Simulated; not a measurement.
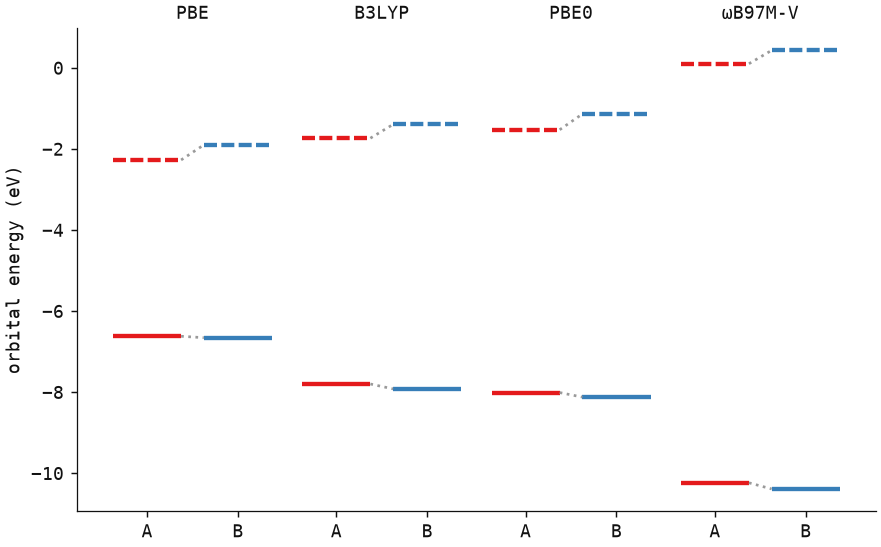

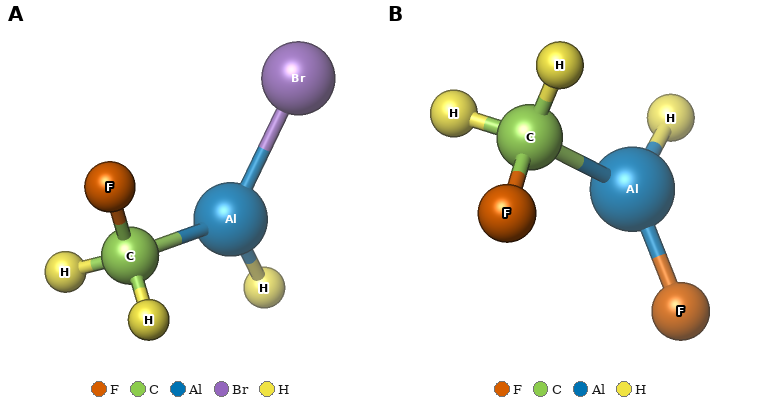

One change: A, CH₃AlBrF (SMILES F[CH2][AlH][Br]), becomes B, CH₃AlF₂ (SMILES F[CH2][AlH][F]). Br on Al is replaced by F. HOMO (solid) and LUMO (dashed) computed in def2-TZVPP at PBE0-D4/def2-TZVP geometries, both minima by their frequencies, gas phase. Empty levels above zero depend strongly on the basis.

**What does the change do to HOMO and LUMO?**

PBE: the HOMO falls by 0.04 eV, the LUMO rises by 0.37 eV, and the separation goes from 4.35 to 4.76 eV. B3LYP: the HOMO falls by 0.12 eV, the LUMO rises by 0.34 eV, and the separation goes from 6.06 to 6.53 eV. PBE0: the HOMO falls by 0.11 eV, the LUMO rises by 0.39 eV, and the separation goes from 6.48 to 6.98 eV. ωB97M-V: the HOMO falls by 0.15 eV, the LUMO rises by 0.33 eV, and the separation goes from 10.34 to 10.82 eV.

**Do the functionals agree on the effect?**

They agree on the direction for both levels; the HOMO shift lies between −0.15 and −0.04 eV and the LUMO shift between 0.33 and 0.39 eV, while the separations themselves differ by up to 6.1 eV between functionals.

Note: one conformer of each flexible molecule.
